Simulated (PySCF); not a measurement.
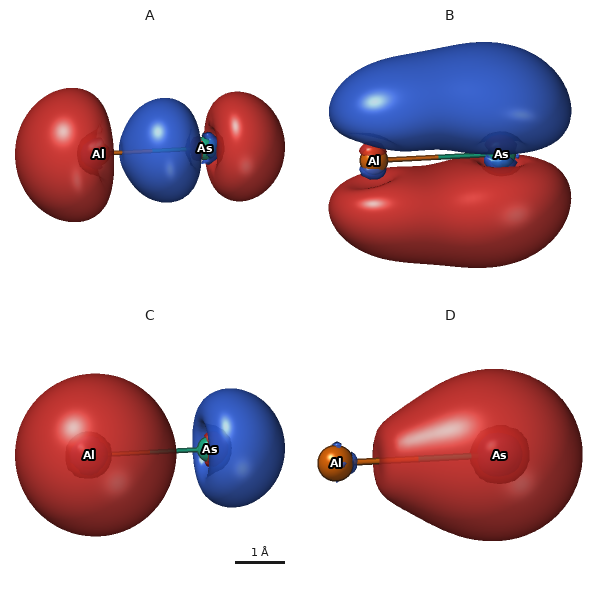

*AlAs (charge +1, quartet). Four frontier β-spin orbitals, each drawn at the value that holds 80 % of its norm (red and blue are the two phases), in no order; of a degenerate pair one member is drawn.*

Level of theory: PySCF, PBE0/def2-TZVPPD, non-relativistic Hamiltonian with scalar-relativistic core potentials where named, at a bond length of 2.591 Å.

### Name the orbitals and rank them from lowest to highest energy.

Orbital D: σ, occupied in this spin, −20.12 eV; mainly on As (90 %).
Orbital C: σ, occupied in this spin, −14.54 eV; mainly on Al (75 %).
Orbital A: σ, empty in this spin, −9.24 eV; shared between the atoms (Al 50 %, As 50 %).
Orbital B: π, empty in this spin, −8.88 eV; mainly on As (70 %).
